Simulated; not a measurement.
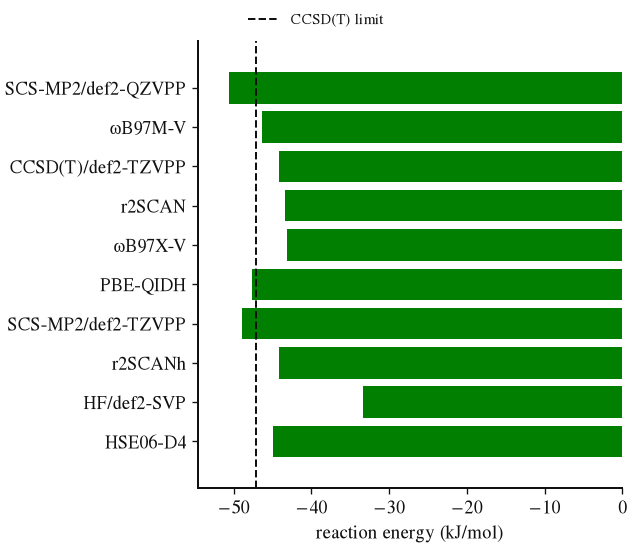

Electronic reaction energy of BSiH₄F (B[SiH2]F) + SiPH₅ ([SiH3]P) → Si₂PH₆F (F[SiH2]P[SiH3]) + BH₃ (B) (SMILES in brackets) at several levels (functionals in def2-TZVPP unless a basis is named), isolated molecules at PBE0-D4 triple-zeta geometries, minima by their frequencies, no zero-point or thermal terms. The line is frozen-core CCSD(T) at the basis limit (MP2 extrapolated from triple and quadruple zeta, plus CCSD(T) less MP2 in a smaller set). PBE-QIDH holds a correlation term that converges slowly with the basis, so part of the distance to the limit is basis error. No dispersion term is added to r2SCAN, PBE-QIDH and r2SCANh. The distance of SCS-MP2/def2-QZVPP, CCSD(T)/def2-TZVPP, SCS-MP2/def2-TZVPP and HF/def2-SVP to the limit includes basis error.

> What range do the values span, the line included?

From −50.6 kJ/mol (SCS-MP2/def2-QZVPP) to −33.4 kJ/mol (HF/def2-SVP).

> What do zero-point energy and temperature add?

Zero-point change −0.1 kJ/mol; at 298.15 K and 1 bar the CCSD(T) limit plus thermal terms gives an enthalpy of reaction of −45.0 and a free energy of −40.7 kJ/mol (harmonic PBE0-D4 modes, ideal gas).

Note: one conformer of each flexible molecule.
